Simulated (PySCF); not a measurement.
**Run report: C₁₀H₁₇CuN₂O, geometry relaxation (part 1 of 2)**

The run: geometry relaxation of C₁₀H₁₇CuN₂O (Cu(acnac)(CNtBu)), SMILES CC1=CC(C)=[NH]->[Cu](<-[C-]#[N+]C(C)(C)C)[O]1. Method and program: PBE0-D3(BJ)/def2-SVP geometry optimisation, gas phase (PySCF 2.14.0).

It belongs to a series of runs on one base structure; here: donor: vtms to CNtBu.

Figures and captions count atoms from 1; PySCF's output counts them from 0.

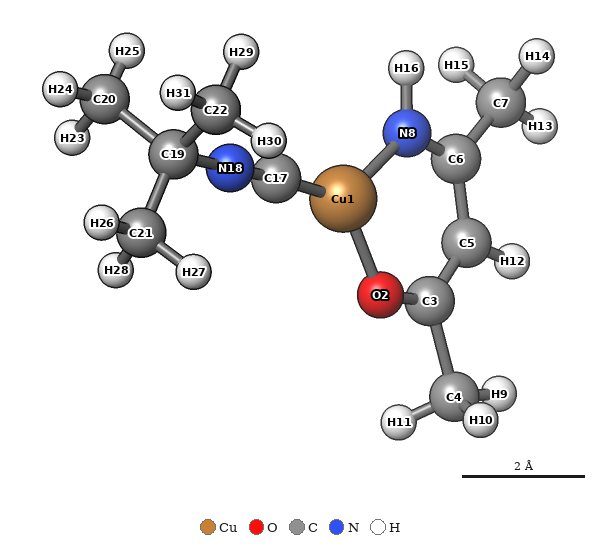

*The input geometry (ball-and-stick view, seen at a tilt; atoms are numbered from 1 in the order of the input). Sticks mark near contacts.*

### The input
```
{"job": {"xc": "PBE0", "basis": "def2-SVP", "d3": "d3bj", "grid": 1, "maxiter": 40, "shake": 0.03, "kind": "geom"}, "charge": 0, "multiplicity": 1}
Cu     0.340760     0.631900    -0.001280
O      2.134440     1.003310    -0.030050
C      2.619550     2.161900    -0.043330
C      4.293400     2.197010    -0.036370
C      2.001380     3.369140    -0.034310
C      0.608600     3.563260    -0.002460
C      0.081200     4.937910     0.020240
N     -0.171350     2.555020    -0.018070
H      4.578270     3.219370     0.017650
H      4.556050     1.664950     0.887620
H      4.528930     1.640330    -0.872130
H      2.626590     4.289270     0.023320
H      0.751340     5.725490     0.027170
H     -0.646360     5.079010     0.907410
H     -0.561320     5.075090    -0.874930
H     -1.195330     2.860680     0.024570
C     -0.501130    -0.846810    -0.015570
N     -1.028710    -1.922250     0.015100
C     -1.682810    -3.197590     0.010790
C     -2.682220    -3.189990    -1.197800
C     -0.684200    -4.292910    -0.103190
C     -2.456860    -3.329010     1.277930
H     -2.011760    -3.083410    -2.195930
H     -3.167830    -4.140580    -1.250280
H     -3.272170    -2.426150    -1.156800
H     -1.162620    -5.219540    -0.072760
H      0.028550    -4.295220     0.827290
H     -0.025560    -4.179870    -0.950820
H     -3.179930    -2.466810     1.346570
H     -1.839030    -3.176170     2.120720
H     -3.041270    -4.218050     1.343180
```

The first line tells a small driver script what to run in PySCF; the rest is the geometry in Å.

Machine: 2 CPU threads, shared host.

Launch command:
```bash
OMP_NUM_THREADS=2 python <driver script> task.json out
```

### What the program printed
```
step   0  E = -2214.97543959  max force = 0.140725
step   1  E = -2215.04487508  max force = 0.026818
step   2  E = -2215.04753230  max force = 0.014853
step   3  E = -2215.04966343  max force = 0.011129
step   4  E = -2215.05006325  max force = 0.006033
step   5  E = -2215.05018658  max force = 0.003894
step   6  E = -2215.05030335  max force = 0.002263
step   7  E = -2215.05036040  max force = 0.001438
step   8  E = -2215.05040452  max force = 0.000748
step   9  E = -2215.05043900  max force = 0.000624
step  10  E = -2215.05047828  max force = 0.000828
step  11  E = -2215.05051274  max force = 0.000858
step  12  E = -2215.05053626  max force = 0.000583
step  13  E = -2215.05055156  max force = 0.000351
step  14  E = -2215.05056475  max force = 0.000259
optimisation converged
```

### Trajectory as extended XYZ (Å, eV, eV/Å), 15 frames, from step=0 to step=14
```
31
Properties=species:S:1:pos:R:3:forces:R:3 step=0 energy=-60272.55171
Cu    0.3408    0.6319   -0.0013   -0.6066   1.7610  -0.0960
O     2.1344    1.0033   -0.0301    1.3383  -0.0200  -0.1163
C     2.6195    2.1619   -0.0433    4.1696  -0.8619   0.2407
C     4.2934    2.1970   -0.0364   -4.7154   0.0422   2.4966
C     2.0014    3.3691   -0.0343    0.2373   2.4296   0.1615
C     0.6086    3.5633   -0.0025    1.6449   0.5298   0.0263
C     0.0812    4.9379    0.0202   -3.8097  -0.6892   0.7250
N    -0.1714    2.5550   -0.0181   -3.9403  -1.0932   0.1742
H     4.5783    3.2194    0.0176    0.7888   1.0322  -0.3037
H     4.5560    1.6649    0.8876    0.2574  -0.0606  -0.0842
H     4.5289    1.6403   -0.8721    1.1984  -1.1797  -2.2123
H     2.6266    4.2893    0.0233   -0.3239  -0.7164  -0.1571
H     0.7513    5.7255    0.0272    1.9857   1.6874   0.1265
H    -0.6464    5.0790    0.9074    1.0263  -0.2094  -1.0597
H    -0.5613    5.0751   -0.8749    0.1208   0.0070   0.1441
H    -1.1953    2.8607    0.0246    1.7444  -0.6254  -0.1149
C    -0.5011   -0.8468   -0.0156   -2.0895  -4.2293   0.1714
N    -1.0287   -1.9223    0.0151    1.0080   1.9836  -0.1058
C    -1.6828   -3.1976    0.0108   -0.8867   0.9455  -1.2703
C    -2.6822   -3.1900   -1.1978    7.2363  -4.1888  -2.0747
C    -0.6842   -4.2929   -0.1032    2.8211   1.1112   2.2192
C    -2.4569   -3.3290    1.2779   -1.6876   2.3168  -0.1052
H    -2.0118   -3.0834   -2.1959   -1.5673  -0.2341   2.0709
H    -3.1678   -4.1406   -1.2503   -0.7373  -0.8203  -0.0450
H    -3.2722   -2.4261   -1.1568   -4.2591   5.0891   0.3706
H    -1.1626   -5.2195   -0.0728   -0.9838  -2.0072  -0.2866
H     0.0285   -4.2952    0.8273   -1.1868   0.1399  -1.4352
H    -0.0256   -4.1799   -0.9508    0.1946  -0.0823  -0.7363
H    -3.1799   -2.4668    1.3466    0.3217  -0.6440  -0.1444
H    -1.8390   -3.1762    2.1207    1.0808  -0.2469   1.3687
H    -3.0413   -4.2180    1.3432   -0.3805  -1.1666   0.0518
31
Properties=species:S:1:pos:R:3:forces:R:3 step=1 energy=-60274.44115
Cu    0.3267    0.6547    0.0006   -0.3321   0.8757  -0.0639
O     2.1999    1.0423    0.0005    0.4262  -0.0178   0.0299
C     2.6988    2.2026   -0.0024    1.1628  -0.0633  -0.1526
C     4.2404    2.2492   -0.0078   -1.3790  -0.0960   0.3161
C     2.0186    3.4159   -0.0162   -0.8903  -0.0227   0.1199
C     0.5945    3.5573   -0.0044    0.8618   0.1469  -0.0868
C     0.1022    4.9753    0.0030   -0.6743   0.1861  -0.0587
N    -0.2494    2.5553   -0.0195    0.0799  -0.2606   0.0968
H     4.5947    3.2849    0.0074    0.2658  -0.0299  -0.1670
H     4.5617    1.7277    0.9043    0.2399  -0.0591  -0.0305
H     4.5730    1.6775   -0.8827    0.2758   0.0851  -0.0391
H     2.6107    4.3297    0.0004   -0.0140   0.0147  -0.0345
H     0.9023    5.7249    0.0380    0.0494  -0.0999  -0.0010
H    -0.5691    5.1451    0.8600    0.0329   0.0013   0.0889
H    -0.5143    5.1682   -0.8930    0.0920  -0.0050  -0.0122
H    -1.2274    2.8381    0.0039    0.1270   0.1585  -0.0310
C    -0.5275   -0.8938   -0.0058   -0.3019  -0.9941   0.0842
N    -1.0479   -1.9469    0.0181    0.0605   0.0792  -0.0139
C    -1.7033   -3.2166    0.0086   -0.4979   0.1493  -0.2574
C    -2.6546   -3.2305   -1.2044    0.6393  -0.1909   0.0774
C    -0.6629   -4.3221   -0.1155    0.3463  -0.0517   0.4159
C    -2.5096   -3.3446    1.3042   -0.0922   0.3758   0.1538
H    -2.0643   -3.1317   -2.1227    0.0489   0.0630  -0.1484
H    -3.1708   -4.1984   -1.2564   -0.2226   0.0806   0.0807
H    -3.3483   -2.3884   -1.1560   -0.3028   0.0180   0.0382
H    -1.1481   -5.3086   -0.1284   -0.0435   0.0270  -0.1651
H     0.0072   -4.3101    0.7576   -0.0051   0.0359   0.0327
H    -0.0247   -4.1931   -1.0009   -0.1652  -0.0321  -0.1208
H    -3.2530   -2.5324    1.3808    0.0562  -0.0756  -0.1305
H    -1.8611   -3.2452    2.1879    0.0466  -0.2065  -0.0400
H    -3.0557   -4.2969    1.3341    0.1097  -0.0920   0.0189
31
Properties=species:S:1:pos:R:3:forces:R:3 step=2 energy=-60274.51345
Cu    0.3790    0.6574   -0.0029   -0.2354   0.4620  -0.0377
O     2.2847    1.0478    0.0051    0.2473  -0.0585   0.0024
C     2.7801    2.2127    0.0011   -0.5648  -0.0481  -0.0280
C     4.2769    2.2683    0.0155    0.2593   0.0558   0.0179
C     2.0592    3.4165   -0.0118   -0.2032   0.7638   0.0354
C     0.6473    3.5853   -0.0094    0.0203  -0.7032  -0.0287
C    -0.0166    4.9424   -0.0018    0.5998   0.2589  -0.0567
N    -0.1615    2.5539   -0.0192   -0.1146  -0.4641   0.0407
H     4.6678    3.2951    0.0136    0.0406  -0.0481  -0.0499
H     4.6375    1.7479    0.9165    0.0418  -0.0171  -0.0173
H     4.6644    1.7117   -0.8547    0.0149   0.0721   0.0691
H     2.6452    4.3324   -0.0071    0.1105   0.1353  -0.0068
H     0.7176    5.7611    0.0388   -0.0877   0.0100  -0.0116
H    -0.6912    5.0374    0.8618    0.0468  -0.0460   0.0931
H    -0.6379    5.0739   -0.9032    0.1063  -0.0438  -0.0207
H    -1.1298    2.8489   -0.0062   -0.2305  -0.0198  -0.0147
C    -0.4966   -0.9161   -0.0047    0.0763  -0.2329   0.0551
N    -1.0404   -1.9536    0.0135   -0.0898  -0.0359  -0.0444
C    -1.7247   -3.2060    0.0019   -0.1310  -0.0029  -0.0092
C    -2.6675   -3.2184   -1.2078   -0.0745   0.0744   0.1266
C    -0.6880   -4.3241   -0.1097   -0.0397  -0.1185  -0.0359
C    -2.5202   -3.3243    1.3060    0.0847  -0.0348   0.0543
H    -2.0964   -3.1256   -2.1383    0.0724   0.0403  -0.1185
H    -3.2176   -4.1716   -1.2391   -0.0386   0.0826   0.0298
H    -3.3822   -2.3770   -1.1516    0.0814  -0.2038  -0.0088
H    -1.1956   -5.3031   -0.1419    0.0561   0.1077  -0.0374
H    -0.0133   -4.3168    0.7547    0.0623   0.0217   0.0854
H    -0.0804   -4.2023   -1.0189   -0.0489  -0.0326   0.0049
H    -3.2572   -2.5136    1.3834   -0.0368   0.0257  -0.0064
H    -1.8500   -3.2634    2.1800   -0.0655  -0.0468  -0.1002
H    -3.0536   -4.2875    1.3299    0.0402   0.0466   0.0183
31
Properties=species:S:1:pos:R:3:forces:R:3 step=3 energy=-60274.57145
Cu    0.3453    0.6662   -0.0048   -0.1985   0.1625  -0.0196
O     2.2658    1.0810    0.0080    0.1447   0.1623  -0.0137
C     2.7562    2.2501    0.0049   -0.3890  -0.1550   0.0387
C     4.2512    2.3064    0.0284    0.5723   0.0522  -0.0432
C     2.0308    3.4554   -0.0059    0.1446  -0.2751  -0.0090
C     0.6239    3.5620   -0.0091    0.0062   0.2071  -0.0029
C     0.0641    4.9660   -0.0029   -0.0016  -0.0351   0.0188
N    -0.2068    2.5434   -0.0176    0.0817  -0.0269   0.0193
H     4.6620    3.3256    0.0180   -0.0693   0.0165   0.0135
H     4.6296    1.7836    0.9220   -0.0689   0.0060  -0.0002
H     4.6593    1.7592   -0.8379   -0.0797   0.0002   0.0164
H     2.5983    4.3873   -0.0052    0.0058  -0.0575   0.0068
H     0.8586    5.7248    0.0382   -0.0797  -0.0449  -0.0054
H    -0.5958    5.1066    0.8678   -0.0347   0.0190  -0.0087
H    -0.5346    5.1395   -0.9105   -0.0439   0.0186  -0.0096
H    -1.1754    2.8474   -0.0119   -0.0642   0.0317  -0.0062
C    -0.5116   -0.9372   -0.0048    0.1567  -0.0573   0.0385
N    -1.0547   -1.9753    0.0088   -0.0843   0.0546  -0.0591
C    -1.7368   -3.2292   -0.0035    0.0665  -0.0481   0.0789
C    -2.6768   -3.2536   -1.2103   -0.1390   0.1118  -0.0510
C    -0.6878   -4.3393   -0.1084   -0.0830  -0.0604  -0.1026
C    -2.5234   -3.3542    1.3037    0.0668  -0.1117  -0.0253
H    -2.1135   -3.1536   -2.1525   -0.0431  -0.0025   0.0912
H    -3.2304   -4.2046   -1.2297    0.0359   0.0097  -0.0107
H    -3.4106   -2.4298   -1.1498    0.1334  -0.1149  -0.0196
H    -1.1913   -5.3180   -0.1474    0.0444   0.0334   0.0297
H    -0.0073   -4.3229    0.7551   -0.0051   0.0102  -0.0195
H    -0.0981   -4.2166   -1.0284    0.0381  -0.0180   0.0297
H    -3.2685   -2.5521    1.3836   -0.0398   0.0289   0.0460
H    -1.8446   -3.3027    2.1688   -0.0482   0.0364  -0.0296
H    -3.0386   -4.3264    1.3271   -0.0252   0.0464   0.0083
31
Properties=species:S:1:pos:R:3:forces:R:3 step=4 energy=-60274.58233
Cu    0.3439    0.6693   -0.0024   -0.1867   0.1586  -0.0170
O     2.2687    1.0697    0.0107    0.3102   0.0606   0.0056
C     2.7624    2.2350    0.0107   -0.0454  -0.0307  -0.0124
C     4.2766    2.3194    0.0255   -0.1243  -0.1106   0.0004
C     2.0326    3.4345    0.0006    0.0322   0.0695   0.0122
C     0.6239    3.5590   -0.0036    0.0302   0.0297  -0.0115
C     0.0536    4.9580   -0.0021   -0.0061  -0.0151   0.0078
N    -0.2111    2.5437   -0.0128    0.0032  -0.0642   0.0249
H     4.6588    3.3490    0.0161   -0.0506  -0.0016   0.0005
H     4.6593    1.8021    0.9195   -0.0184  -0.0020   0.0047
H     4.6795    1.7779   -0.8449   -0.0233  -0.0020  -0.0036
H     2.6070    4.3615    0.0032   -0.0142   0.0056   0.0025
H     0.8349    5.7278    0.0372   -0.0024  -0.0061   0.0002
H    -0.6126    5.0959    0.8651   -0.0002   0.0001  -0.0108
H    -0.5482    5.1230   -0.9103   -0.0082   0.0007   0.0015
H    -1.1824    2.8477   -0.0085    0.0537   0.0098  -0.0087
C    -0.5056   -0.9366   -0.0046    0.0789  -0.1559   0.0349
N    -1.0517   -1.9741    0.0065   -0.0391   0.0581  -0.0379
C    -1.7358   -3.2288   -0.0047    0.0080  -0.0233   0.0234
C    -2.6773   -3.2479   -1.2111   -0.0434   0.0425  -0.0023
C    -0.6924   -4.3440   -0.1143   -0.0088   0.0024   0.0065
C    -2.5261   -3.3511    1.3010    0.0128  -0.0018  -0.0151
H    -2.1116   -3.1474   -2.1483    0.0033   0.0036  -0.0049
H    -3.2300   -4.1982   -1.2354    0.0049  -0.0038  -0.0015
H    -3.4032   -2.4223   -1.1516    0.0314  -0.0356  -0.0025
H    -1.1946   -5.3219   -0.1466   -0.0006   0.0038   0.0089
H    -0.0122   -4.3267    0.7496    0.0015   0.0018  -0.0092
H    -0.0953   -4.2274   -1.0299    0.0020   0.0027  -0.0005
H    -3.2683   -2.5439    1.3840    0.0067  -0.0040   0.0024
H    -1.8525   -3.2975    2.1681   -0.0005   0.0055   0.0058
H    -3.0518   -4.3166    1.3269   -0.0069   0.0017  -0.0044
31
Properties=species:S:1:pos:R:3:forces:R:3 step=5 energy=-60274.58568
Cu    0.3441    0.6768   -0.0011   -0.1505   0.1086  -0.0124
O     2.2730    1.0758    0.0127   -0.0358  -0.0441   0.0058
C     2.7563    2.2426    0.0150    0.2002  -0.0905  -0.0188
C     4.2689    2.2967    0.0272   -0.0958   0.0977   0.0089
C     2.0368    3.4480    0.0069   -0.0874   0.0294   0.0141
C     0.6271    3.5701    0.0007    0.0191  -0.0190  -0.0118
C     0.0391    4.9613   -0.0012    0.0191   0.0036  -0.0054
N    -0.2030    2.5501   -0.0084   -0.0079  -0.0371   0.0209
H     4.6622    3.3215    0.0193    0.0366   0.0038  -0.0013
H     4.6387    1.7706    0.9211   -0.0015   0.0067  -0.0018
H     4.6547    1.7488   -0.8464   -0.0044   0.0095   0.0009
H     2.6140    4.3729    0.0114   -0.0035   0.0058   0.0004
H     0.8082    5.7423    0.0372    0.0215   0.0140   0.0015
H    -0.6313    5.0923    0.8635    0.0081  -0.0051   0.0012
H    -0.5651    5.1163   -0.9101    0.0103  -0.0057   0.0044
H    -1.1736    2.8552   -0.0069    0.0280  -0.0118  -0.0079
C    -0.4953   -0.9365   -0.0051    0.0579  -0.1082   0.0278
N    -1.0438   -1.9726    0.0027   -0.0269   0.0272  -0.0268
C    -1.7289   -3.2274   -0.0075   -0.0054  -0.0098   0.0012
C    -2.6718   -3.2444   -1.2132   -0.0052   0.0029   0.0217
C    -0.6875   -4.3443   -0.1188    0.0105   0.0200   0.0265
C    -2.5188   -3.3481    1.2985   -0.0100   0.0276  -0.0053
H    -2.1063   -3.1426   -2.1491    0.0212   0.0044  -0.0384
H    -3.2237   -4.1949   -1.2392   -0.0034  -0.0065   0.0005
H    -3.3956   -2.4194   -1.1530   -0.0115   0.0034   0.0049
H    -1.1895   -5.3220   -0.1460   -0.0131  -0.0060   0.0007
H    -0.0056   -4.3251    0.7431    0.0095  -0.0011   0.0051
H    -0.0900   -4.2310   -1.0346   -0.0113   0.0069  -0.0094
H    -3.2589   -2.5387    1.3833    0.0154  -0.0083  -0.0116
H    -1.8462   -3.2944    2.1660    0.0142  -0.0072   0.0112
H    -3.0494   -4.3106    1.3255    0.0018  -0.0112  -0.0068
31
Properties=species:S:1:pos:R:3:forces:R:3 step=6 energy=-60274.58886
Cu    0.3353    0.6800   -0.0010   -0.1164   0.0473  -0.0073
O     2.2719    1.0731    0.0142    0.0215  -0.0548   0.0006
C     2.7576    2.2388    0.0180   -0.0578   0.0092  -0.0008
C     4.2629    2.3106    0.0321    0.0726   0.0160  -0.0071
C     2.0337    3.4425    0.0122   -0.0368   0.0317   0.0040
C     0.6261    3.5668    0.0035    0.0074  -0.0011  -0.0049
C     0.0484    4.9622    0.0000    0.0074  -0.0054  -0.0055
N    -0.2081    2.5498   -0.0055    0.0228  -0.0149   0.0119
H     4.6468    3.3392    0.0250    0.0129  -0.0089   0.0044
H     4.6383    1.7869    0.9250    0.0144  -0.0004  -0.0010
H     4.6551    1.7692   -0.8428    0.0136  -0.0018   0.0046
H     2.6095    4.3682    0.0179    0.0001   0.0060   0.0001
H     0.8247    5.7365    0.0389    0.0073   0.0049   0.0006
H    -0.6211    5.0987    0.8642   -0.0038   0.0005   0.0047
H    -0.5527    5.1211   -0.9099    0.0008  -0.0008   0.0020
H    -1.1763    2.8589   -0.0075   -0.0179  -0.0040  -0.0051
C    -0.4949   -0.9418   -0.0062    0.0704  -0.0286   0.0201
N    -1.0451   -1.9766   -0.0017   -0.0304   0.0077  -0.0249
C    -1.7299   -3.2313   -0.0111    0.0171  -0.0083   0.0080
C    -2.6738   -3.2496   -1.2159   -0.0048  -0.0025   0.0035
C    -0.6872   -4.3468   -0.1216   -0.0022   0.0092  -0.0039
C    -2.5167   -3.3519    1.2962   -0.0098   0.0019  -0.0021
H    -2.1100   -3.1458   -2.1539    0.0038  -0.0006  -0.0044
H    -3.2247   -4.2009   -1.2408    0.0059  -0.0055  -0.0039
H    -3.4004   -2.4271   -1.1537   -0.0050   0.0093   0.0030
H    -1.1895   -5.3246   -0.1459   -0.0037  -0.0052   0.0046
H    -0.0022   -4.3250    0.7378    0.0058   0.0000   0.0031
H    -0.0946   -4.2343   -1.0407   -0.0025   0.0007  -0.0024
H    -3.2562   -2.5427    1.3815    0.0023   0.0021  -0.0012
H    -1.8420   -3.2996    2.1625    0.0058  -0.0014   0.0025
H    -3.0466   -4.3150    1.3230   -0.0009  -0.0023  -0.0030
31
Properties=species:S:1:pos:R:3:forces:R:3 step=7 energy=-60274.59041
Cu    0.3191    0.6887   -0.0003   -0.0739  -0.0043  -0.0024
O     2.2640    1.0733    0.0167    0.0279  -0.0121  -0.0013
C     2.7518    2.2382    0.0230   -0.0284   0.0132   0.0084
C     4.2605    2.3104    0.0380    0.0060  -0.0066  -0.0116
C     2.0272    3.4431    0.0196    0.0340  -0.0094  -0.0020
C     0.6209    3.5698    0.0081   -0.0074   0.0056   0.0010
C     0.0514    4.9684    0.0028   -0.0053  -0.0058   0.0006
N    -0.2180    2.5560   -0.0012    0.0291   0.0140   0.0027
H     4.6470    3.3381    0.0332   -0.0052   0.0017   0.0061
H     4.6376    1.7847    0.9290   -0.0010  -0.0006   0.0025
H     4.6547    1.7714   -0.8376    0.0001  -0.0047   0.0000
H     2.6032    4.3688    0.0266    0.0043  -0.0014   0.0004
H     0.8333    5.7375    0.0422   -0.0035  -0.0004   0.0003
H    -0.6183    5.1098    0.8662   -0.0041   0.0020   0.0001
H    -0.5471    5.1303   -0.9082   -0.0043   0.0019   0.0002
H    -1.1849    2.8689   -0.0074   -0.0157  -0.0031  -0.0014
C    -0.4972   -0.9428   -0.0081    0.0550   0.0206   0.0116
N    -1.0469   -1.9777   -0.0081   -0.0179   0.0007  -0.0180
C    -1.7275   -3.2346   -0.0162    0.0249  -0.0043   0.0095
C    -2.6728   -3.2567   -1.2197   -0.0010  -0.0078  -0.0080
C    -0.6809   -4.3461   -0.1269   -0.0052   0.0012  -0.0130
C    -2.5117   -3.3570    1.2922   -0.0067  -0.0101   0.0013
H    -2.1109   -3.1489   -2.1590   -0.0061  -0.0021   0.0120
H    -3.2187   -4.2111   -1.2446    0.0087  -0.0030  -0.0051
H    -3.4042   -2.4387   -1.1552   -0.0033   0.0115   0.0006
H    -1.1803   -5.3257   -0.1465    0.0025  -0.0031   0.0054
H     0.0079   -4.3193    0.7296   -0.0006   0.0005  -0.0030
H    -0.0936   -4.2338   -1.0494    0.0027  -0.0031   0.0013
H    -3.2524   -2.5493    1.3785   -0.0026   0.0048   0.0039
H    -1.8352   -3.3045    2.1573   -0.0010   0.0015  -0.0016
H    -3.0393   -4.3215    1.3189   -0.0020   0.0030  -0.0004
```

Run time: the PBE0-D3(BJ)/def2-SVP geometry optimisation behind this (31 atoms in its input) took 22 min (wall time) on 2 threads of Intel Xeon Platinum 8259CL, with a peak memory of 2.8 GiB. The machine was shared, so the time is rough.
